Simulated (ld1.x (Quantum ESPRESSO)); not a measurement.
**An ultrasoft potential for tellurium, from input to tests**

Aim: build the potential from the settings below, then test how well it stands in for the atom: other configurations, scattering, ghost states and the plane-wave cutoff that it needs.

Method: ld1.x (Quantum ESPRESSO) 7.5, PBE, scalar-relativistic.

## (1) The design

The settings as typed:

| Quantity | Value |
| --- | --- |
| element | tellurium (Te, Z = 52) |
| type | ultrasoft |
| frozen core | [Ar] 3d10 |
| valence charge | 24 |
| reference configuration | 4s2 4p6 4d10 5s1 5p5 |
| partial waves | 4s (bound): rcut 1.10, rcutus 1.25 bohr; 5s (bound): rcut 1.10, rcutus 1.25 bohr; 4p (bound): rcut 1.15, rcutus 1.30 bohr; 5p (bound): rcut 1.15, rcutus 1.30 bohr; 4d (bound): rcut 0.90, rcutus 1.10 bohr; 4d channel at -2.75 Ry: rcut 0.90, rcutus 1.10 bohr |
| local potential | all-electron potential smoothed inside 1.10 bohr (lloc = -1) |
| core correction | a·sin(br)/r model core, default radius (core density twice the valence density) |
| augmentation charge | PSQ, radius 0.75 bohr |

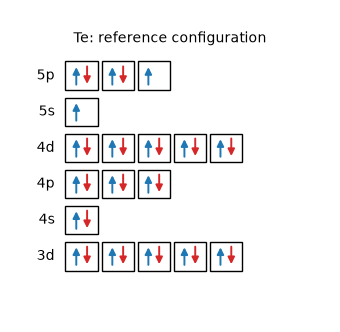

The outer shells as boxes. The arrows follow Hund's rule for the drawing; the calculation itself is spin-unpolarised.

An earlier all-electron run gives the scale for the radii.

All-electron outer shells of the reference configuration (PBE, scalar-relativistic, ld1.x):

| shell | level (eV) | outermost node (bohr) | outermost maximum (bohr) |
| --- | --- | --- | --- |
| 3p | -805.34 | 0.13 | 0.29 |
| 3d | -561.48 | – | 0.24 |
| 4s | -165.80 | 0.38 | 0.70 |
| 4p | -115.81 | 0.38 | 0.74 |
| 4d | -43.00 | 0.36 | 0.81 |
| 5s | -15.86 | 0.91 | 1.77 |
| 5p | -6.50 | 1.00 | 2.14 |

## (2) Generating the potential

Te.in

```
 &input
   title='Te', zed=52., rel=1, dft='PBE', iswitch=3,
   config='[Kr] 4d10 5s1 5p5',
   nld=3, rlderiv=1.40, eminld=-14.0, emaxld=5.0, deld=0.04
 /
 &inputp
   pseudotype=3, tm=.true., lloc=-1, rcloc=1.10,
   nlcc=.true.,
   which_augfun='PSQ', rmatch_augfun=0.75,
   file_pseudopw='Te.UPF', file_wfcaegen='ae.wfc', file_wfcncgen='nc.wfc', file_beta='beta', file_chi='chi', file_wfcusgen='us.wfc'
 /
6
4S  1  0   2.00   0.00  1.10  1.25  0.0
5S  2  0   1.00   0.00  1.10  1.25  0.0
4P  2  1   6.00   0.00  1.15  1.30  0.0
5P  3  1   5.00   0.00  1.15  1.30  0.0
4D  3  2  10.00   0.00  0.90  1.10  0.0
4D  3  2   0.00  -2.75  0.90  1.10  0.0
 &test
   configts(1)='4s2 4p6 4d10 5s1 5p5'
 /
```

Command:

```console
$ ld1.x < Te.in > Te.out
```

What the program wrote to Te.out (without the banner and most projector matrices):

```text
     Program LD1 v.7.5
     --------------------------- All-electron run ----------------------------

     Te
     scalar relativistic calculation

     atomic number is 52.00
     dft =PBE   lsd =0 sic =0 latt =0  beta=0.20 tr2=1.0E-14
     Exchange-correlation= PBE
                           (   1   4   3   4   0   0   0)
     mesh =1245 r(mesh) =  99.36066 a.u. xmin = -7.00 dx = 0.01250
     1 Ry =  13.60569312 eV, c = 137.03599908

     n l     nl                  e(Ry)          e(Ha)          e(eV)
     1 0     1S 1( 2.00)     -2324.8163     -1162.4082    -31630.7375
     2 0     2S 1( 2.00)      -356.5972      -178.2986     -4851.7523
     2 1     2P 1( 6.00)      -320.1158      -160.0579     -4355.3979
     3 0     3S 1( 2.00)       -71.0488       -35.5244      -966.6678
     3 1     3P 1( 6.00)       -59.1915       -29.5957      -805.3409
     4 0     4S 1( 2.00)       -12.1861        -6.0931      -165.8006
     4 1     4P 1( 6.00)        -8.5120        -4.2560      -115.8114
     3 2     3D 1(10.00)       -41.2681       -20.6340      -561.4809
     4 2     4D 1(10.00)        -3.1603        -1.5801       -42.9976
     5 0     5S 1( 1.00)        -1.1655        -0.5828       -15.8577
     5 1     5P 1( 5.00)        -0.4780        -0.2390        -6.5040

     final scf error:  4.6E-15 reached in  25 iterations

     Etot =  -13588.289507 Ry,   -6794.144754 Ha, -184878.097105 eV

     Ekin =   14237.354271 Ry,    7118.677135 Ha,  193709.073091 eV
     Encl =  -32866.072902 Ry,  -16433.036451 Ha, -447165.702063 eV
     Eh   =    5391.357854 Ry,    2695.678927 Ha,   73353.160480 eV
     Exc  =    -350.928730 Ry,    -175.464365 Ha,   -4774.628613 eV

     normalization and overlap integrals

     s(1S/1S) =  1.000000  <r> =   0.0278  <r2> =    0.0010  r(max) =   0.0178
     s(2S/2S) =  1.000000  <r> =   0.1198  <r2> =    0.0169  r(max) =   0.1014
     s(2P/2P) =  1.000000  <r> =   0.1048  <r2> =    0.0134  r(max) =   0.0810
     s(3S/3S) =  1.000000  <r> =   0.3221  <r2> =    0.1186  r(max) =   0.2934
     s(3P/3P) =  1.000000  <r> =   0.3202  <r2> =    0.1189  r(max) =   0.2861
     s(4S/4S) =  1.000000  <r> =   0.7645  <r2> =    0.6605  r(max) =   0.7038
     s(4P/4P) =  1.000000  <r> =   0.8208  <r2> =    0.7681  r(max) =   0.7399
     s(3D/3D) =  1.000000  <r> =   0.2968  <r2> =    0.1043  r(max) =   0.2372
     s(4D/4D) =  1.000000  <r> =   0.9697  <r2> =    1.1051  r(max) =   0.8076
     s(5S/5S) =  1.000000  <r> =   2.0666  <r2> =    4.8473  r(max) =   1.7749
     s(5P/5P) =  1.000000  <r> =   2.6189  <r2> =    7.9358  r(max) =   2.1410

     ------------------------ End of All-electron run ------------------------

     --------------------- Generating US pseudopotential ---------------------

      Generating local potential from pseudized AE potential:
      Matching radius rcloc =   1.1000

      Local pseudo, rcloc= 1.104 Estimated cut-off energy=    20.44 Ry

      Computing core charge for nlcc:

       r > 0.50 : true rho core
       r < 0.50 : rho core = a sin(br)/r    a=  71.37  b=   5.44

      Integrated core pseudo-charge :   8.31
      Wfc-us  4S rcutus= 1.251  Estimated cut-off energy=    35.62 Ry
      Wfc-us  5S rcutus= 1.251  Estimated cut-off energy=    72.12 Ry
      Wfc-us  4P rcutus= 1.315  Estimated cut-off energy=    49.83 Ry
      Wfc-us  5P rcutus= 1.315  Estimated cut-off energy=    92.54 Ry
      Wfc-us  4D rcutus= 1.104  Estimated cut-off energy=    95.10 Ry
      Wfc-us  4D rcutus= 1.104  Estimated cut-off energy=    96.43 Ry

     Q pseudized with Bessel functions
     Expected ecutrho=     914.5969 due to l1=  2   l2=  2

     ------------------- End of pseudopotential generation -------------------

     [... the all-electron block is printed once more ...]


     Computing logarithmic derivative in   1.40850
     Computing logarithmic derivative in   1.40850
     Computing the partial wave expansion
     R is outside the sphere for l=    0 j= 0.00
     R is outside the sphere for l=    0 j= 0.00
     R is outside the sphere for l=    1 j= 0.00
     R is outside the sphere for l=    1 j= 0.00
     R is outside the sphere for l=    2 j= 0.00
     R is outside the sphere for l=    2 j= 0.00

     ---------------------- Testing the pseudopotential ----------------------

     Te
     scalar relativistic calculation

     atomic number is 52.00   valence charge is 24.00
     dft =PBE   lsd =0 sic =0 latt =0  beta=0.20 tr2=1.0E-14
     mesh =1245 r(mesh) =  99.36066 xmin = -7.00 dx = 0.01250

     n l     nl             e AE (Ry)        e PS (Ry)    De AE-PS (Ry)
     1 0     4S   1( 2.00)      -12.18612      -12.18572       -0.00041
     2 1     4P   1( 6.00)       -8.51198       -8.51162       -0.00036
     3 2     4D   1(10.00)       -3.16026       -3.15999       -0.00028
     2 0     5S   1( 1.00)       -1.16552       -1.16545       -0.00007
     3 1     5P   1( 5.00)       -0.47804       -0.47798       -0.00005

     eps = 8.0E-15  iter =  7

     Etot =  -13588.289507 Ry,   -6794.144754 Ha, -184878.097105 eV
     Etotps =  -565.293935 Ry,    -282.646968 Ha,   -7691.215808 eV

     Ekin =     214.397826 Ry,     107.198913 Ha,    2917.031021 eV
     Encl =   -1142.718181 Ry,    -571.359091 Ha,  -15547.472903 eV
     Ehrt =     435.182066 Ry,     217.591033 Ha,    5920.953638 eV
     Ecxc =     -76.235023 Ry,     -38.117512 Ha,   -1037.230332 eV
     (Ecc =     -30.729979 Ry,     -15.364989 Ha,    -418.102663 eV)
     Epseu=       4.079378 Ry,       2.039689 Ha,      55.502767 eV

     ---------------------- End of pseudopotential test ----------------------
```

It took 4.6 s on 1 thread, shared host. (Generation and the later configuration tests together.)

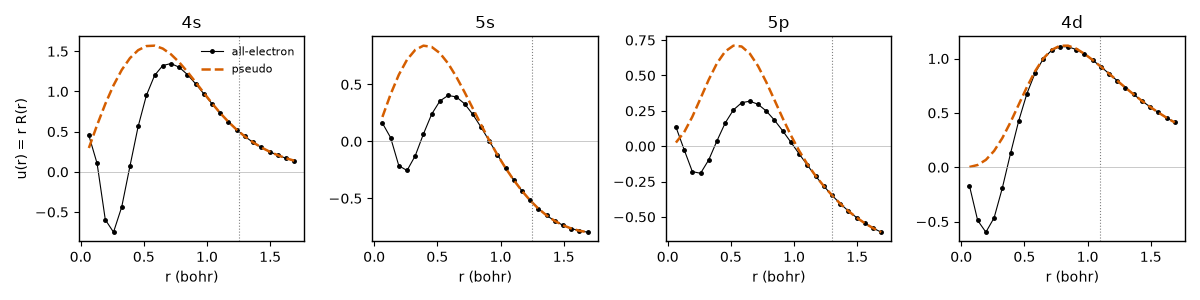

Bound waves of the atom and their pseudo partners (4s, 5s, 5p, 4d), with the matching radii dotted. The curves join 26 sampled radii, too few to resolve the innermost nodes.

## (3) Transferability test

Te.test.in

```
 &input
   title='Te', zed=52., rel=1, dft='PBE', iswitch=2,
   config='[Kr] 4d10 5s1 5p5'
 /
 &test
   file_pseudo='Te.UPF', nconf=8,
   configts(1)='4s2 4p6 4d10 5s1 5p5',
   configts(2)='4s2 4p6 4d10 5s2 5p4',
   configts(3)='4s2 4p6 4d10 5s2 5p3',
   configts(4)='4s2 4p6 4d10 5s2 5p2',
   configts(5)='4s2 4p6 4d9 5s2 5p4',
   configts(6)='4s2 4p6 4d10 5s2 5p3.5',
   configts(7)='4s2 4p5 4d10 5s2 5p4',
   configts(8)='4s1 4p6 4d10 5s2 5p4'
 /
```

Command:

```console
$ ld1.x < Te.test.in > Te.test.out
```

Te.test.out, the pseudopotential blocks:

```text
     ---------------------- Testing the pseudopotential ----------------------

     Te
     scalar relativistic calculation

     atomic number is 52.00   valence charge is 24.00
     dft =PBE   lsd =0 sic =0 latt =0  beta=0.20 tr2=1.0E-14
     mesh =1245 r(mesh) =  99.36066 xmin = -7.00 dx = 0.01250

     n l     nl             e AE (Ry)        e PS (Ry)    De AE-PS (Ry)
     1 0     4S   1( 2.00)      -12.18612      -12.18572       -0.00041
     2 1     4P   1( 6.00)       -8.51198       -8.51162       -0.00036
     3 2     4D   1(10.00)       -3.16026       -3.15999       -0.00028
     2 0     5S   1( 1.00)       -1.16552       -1.16545       -0.00007
     3 1     5P   1( 5.00)       -0.47804       -0.47798       -0.00005

     eps = 8.0E-15  iter =  7

     Etot =  -13588.289507 Ry,   -6794.144754 Ha, -184878.097105 eV
     Etotps =  -565.293935 Ry,    -282.646968 Ha,   -7691.215808 eV

     Ekin =     214.397826 Ry,     107.198913 Ha,    2917.031021 eV
     Encl =   -1142.718181 Ry,    -571.359091 Ha,  -15547.472903 eV
     Ehrt =     435.182066 Ry,     217.591033 Ha,    5920.953638 eV
     Ecxc =     -76.235023 Ry,     -38.117512 Ha,   -1037.230332 eV
     (Ecc =     -30.729979 Ry,     -15.364989 Ha,    -418.102663 eV)
     Epseu=       4.079378 Ry,       2.039689 Ha,      55.502767 eV

     ---------------------- End of pseudopotential test ----------------------

     ---------------------- Testing the pseudopotential ----------------------

     Te
     [...]
     n l     nl             e AE (Ry)        e PS (Ry)    De AE-PS (Ry)
     1 0     4S   1( 2.00)      -12.08227      -12.08179       -0.00048
     2 1     4P   1( 6.00)       -8.40892       -8.40832       -0.00060
     3 2     4D   1(10.00)       -3.06146       -3.06138       -0.00008
     2 0     5S   1( 2.00)       -1.11044       -1.11031       -0.00013
     3 1     5P   1( 4.00)       -0.43754       -0.43751       -0.00003

     eps = 3.1E-15  iter = 11

     Etot =  -13588.969734 Ry,   -6794.484867 Ha, -184887.352059 eV
     Etotps =  -565.974150 Ry,    -282.987075 Ha,   -7700.470603 eV
     dEtot_ae =      -0.680227 Ry
     dEtot_ps =      -0.680215 Ry,   Delta E=      -0.000012 Ry

     [...]
     ---------------------- End of pseudopotential test ----------------------

     ---------------------- Testing the pseudopotential ----------------------

     Te
     [...]
     n l     nl             e AE (Ry)        e PS (Ry)    De AE-PS (Ry)
     1 0     4S   1( 2.00)      -12.74770      -12.74722       -0.00047
     2 1     4P   1( 6.00)       -9.07404       -9.07334       -0.00070
     3 2     4D   1(10.00)       -3.72467       -3.72473        0.00006
     2 0     5S   1( 2.00)       -1.72300       -1.72287       -0.00013
     3 1     5P   1( 3.00)       -1.00564       -1.00566        0.00001

     eps = 3.2E-15  iter = 15

     Etot =  -13588.254684 Ry,   -6794.127342 Ha, -184877.623306 eV
     Etotps =  -565.258934 Ry,    -282.629467 Ha,   -7690.739590 eV
     dEtot_ae =       0.034824 Ry
     dEtot_ps =       0.035001 Ry,   Delta E=      -0.000178 Ry

     [...]
     ---------------------- End of pseudopotential test ----------------------

     ---------------------- Testing the pseudopotential ----------------------

     Te
     [...]
     n l     nl             e AE (Ry)        e PS (Ry)    De AE-PS (Ry)
     1 0     4S   1( 2.00)      -13.51021      -13.50979       -0.00042
     2 1     4P   1( 6.00)       -9.83581       -9.83495       -0.00086
     3 2     4D   1(10.00)       -4.48250       -4.48288        0.00038
     2 0     5S   1( 2.00)       -2.40445       -2.40438       -0.00007
     3 1     5P   1( 2.00)       -1.63930       -1.63947        0.00017

     eps = 2.7E-15  iter = 14

     Etot =  -13586.937253 Ry,   -6793.468626 Ha, -184859.698744 eV
     Etotps =  -563.941069 Ry,    -281.970534 Ha,   -7672.809124 eV
     dEtot_ae =       1.352255 Ry
     dEtot_ps =       1.352866 Ry,   Delta E=      -0.000612 Ry

     [...]
     ---------------------- End of pseudopotential test ----------------------

     ---------------------- Testing the pseudopotential ----------------------

     Te
     [...]
     n l     nl             e AE (Ry)        e PS (Ry)    De AE-PS (Ry)
     1 0     4S   1( 2.00)      -13.31520      -13.31162       -0.00358
     2 1     4P   1( 6.00)       -9.61700       -9.61349       -0.00352
     3 2     4D   1( 9.00)       -4.20658       -4.20484       -0.00174
     2 0     5S   1( 2.00)       -1.88482       -1.88455       -0.00027
     3 1     5P   1( 4.00)       -1.11336       -1.11343        0.00007

     eps = 7.9E-15  iter = 17

     Etot =  -13585.349634 Ry,   -6792.674817 Ha, -184838.098092 eV
     Etotps =  -562.353777 Ry,    -281.176889 Ha,   -7651.212918 eV
     dEtot_ae =       2.939873 Ry
     dEtot_ps =       2.940158 Ry,   Delta E=      -0.000285 Ry

     [...]
     ---------------------- End of pseudopotential test ----------------------

     ---------------------- Testing the pseudopotential ----------------------

     Te
     [...]
     n l     nl             e AE (Ry)        e PS (Ry)    De AE-PS (Ry)
     1 0     4S   1( 2.00)      -12.40126      -12.40078       -0.00048
     2 1     4P   1( 6.00)       -8.72781       -8.72717       -0.00064
     3 2     4D   1(10.00)       -3.37963       -3.37960       -0.00003
     2 0     5S   1( 2.00)       -1.40661       -1.40647       -0.00013
     3 1     5P   1( 3.50)       -0.71205       -0.71204       -0.00002

     eps = 2.5E-15  iter = 11

     Etot =  -13588.683276 Ry,   -6794.341638 Ha, -184883.454598 eV
     Etotps =  -565.687633 Ry,    -282.843816 Ha,   -7696.572334 eV
     dEtot_ae =      -0.393768 Ry
     dEtot_ps =      -0.393697 Ry,   Delta E=      -0.000071 Ry

     [...]
     ---------------------- End of pseudopotential test ----------------------

     ---------------------- Testing the pseudopotential ----------------------

     Te
     [...]
     n l     nl             e AE (Ry)        e PS (Ry)    De AE-PS (Ry)
     1 0     4S   1( 2.00)      -13.40108      -13.39709       -0.00400
     2 1     4P   1( 5.00)       -9.69548       -9.69232       -0.00316
     3 2     4D   1(10.00)       -4.26916       -4.26656       -0.00260
     2 0     5S   1( 2.00)       -1.89190       -1.89182       -0.00008
     3 1     5P   1( 4.00)       -1.11628       -1.11595       -0.00032

     eps = 6.4E-15  iter = 18

     Etot =  -13579.935946 Ry,   -6789.967973 Ha, -184764.441105 eV
     Etotps =  -556.936542 Ry,    -278.468271 Ha,   -7577.507676 eV
     dEtot_ae =       8.353562 Ry
     dEtot_ps =       8.357394 Ry,   Delta E=      -0.003832 Ry

     [...]
     ---------------------- End of pseudopotential test ----------------------

     ---------------------- Testing the pseudopotential ----------------------

     Te
     [...]
     n l     nl             e AE (Ry)        e PS (Ry)    De AE-PS (Ry)
     1 0     4S   1( 1.00)      -13.43764      -13.43290       -0.00474
     2 1     4P   1( 6.00)       -9.72805       -9.72385       -0.00419
     3 2     4D   1(10.00)       -4.29451       -4.29159       -0.00292
     2 0     5S   1( 2.00)       -1.89346       -1.89335       -0.00011
     3 1     5P   1( 4.00)       -1.11691       -1.11673       -0.00018

     eps = 7.2E-15  iter = 15

     Etot =  -13576.228146 Ry,   -6788.114073 Ha, -184713.993920 eV
     Etotps =  -553.229629 Ry,    -276.614815 Ha,   -7527.072565 eV
     dEtot_ae =      12.061362 Ry
     dEtot_ps =      12.064306 Ry,   Delta E=      -0.002944 Ry

     [...]
     ---------------------- End of pseudopotential test ----------------------
```

The tests as a table, with energies relative to 4s2 4p6 4d10 5s1 5p5.

```tsv
valence configuration	charge	ΔE all-electron (eV)	error AE − PS (meV)
4s2 4p6 4d10 5s2 5p4	0	-9.255	-0.2
4s2 4p6 4d10 5s2 5p3	+1	0.474	-2.4
4s2 4p6 4d10 5s2 5p2	+2	18.398	-8.3
4s2 4p6 4d9 5s2 5p4	+1	39.999	-3.9
4s2 4p6 4d10 5s2 5p3.5	+0.5	-5.357	-1.0
4s2 4p5 4d10 5s2 5p4	+1	113.656	-52
4s1 4p6 4d10 5s2 5p4	+1	164.103	-40
```

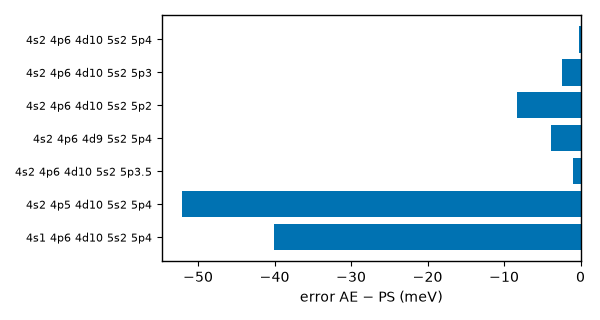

Error of the potential in each test configuration.

## (4) Scattering by logarithmic derivatives

Taken from the files of the generation run. The phase is arctan(r·u′/u) with u = r·R, unwrapped, with energies in Ry. A pole is an energy at which the radial function vanishes at the test radius. The pseudo phase is shifted by a multiple of π to meet the all-electron one at the reference energy. Levels narrower than the energy grid can be missing from the poles. Left out: p, where the overlap operator is not positive , so their phases aren't trusted. The last column is the largest difference on the grid between −1 and +1 Ry.

| channel | radius (bohr) | reference (Ry) | poles AE | poles PS | window around the reference with phases within 0.05 rad (Ry) | largest difference near zero (rad) |
| --- | --- | --- | --- | --- | --- | --- |
| s | 1.41 | -1.17 | -11.52 | -11.52 | the whole range | 0.001 |
| d | 1.41 | -3.16 | -1.25 | -1.25 | the whole range | 0.001 |

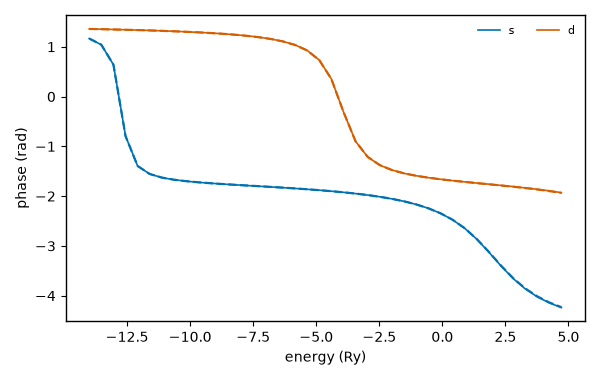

All-electron (solid) and pseudo (dashed) phases against energy.

## (5) Plane-wave convergence, by spherical Bessel functions

A separate test, outside the generator: the pseudo-atom's Hamiltonian at the reference potential is diagonalised in spherical Bessel functions j_l(qr) that vanish at 20 bohr, with q² up to the cutoff.

No cutoffs are read. The overlap operator is not positive in p (lowest eigenvalue -0.042), so the test is not defined there. The ghost test is not conclusive.

## (6) Summary of results

| quantity | value |
| --- | --- |
| cutoffs | not determined |
| bound ghosts | not determined |
| largest test error (AE − PS) | -52 meV, for 4s2 4p5 4d10 5s2 5p4 |
| largest phase difference near zero energy, channels read | 0.001 rad |
| lowest eigenvalue of the overlap (Bessel basis) | -0.042 (p) |
| density cutoff estimated by the generator | 915 Ry |

What this shows: The overlap operator is not positive definite in p, so a plane-wave run would break down once the basis is large enough. The worst unpolarised test, 4s2 4p5 4d10 5s2 5p4, is off by 52 meV on 113.7 eV; by total energies transferability rates as fair. That test lies far up in energy; among those under 40 eV, nearer to bonding, the largest error is 8.3 meV. No cutoffs are read. Ghosts could not be judged. Near zero energy the phases of the channels with partial waves that could be evaluated agree within 0.001 rad.
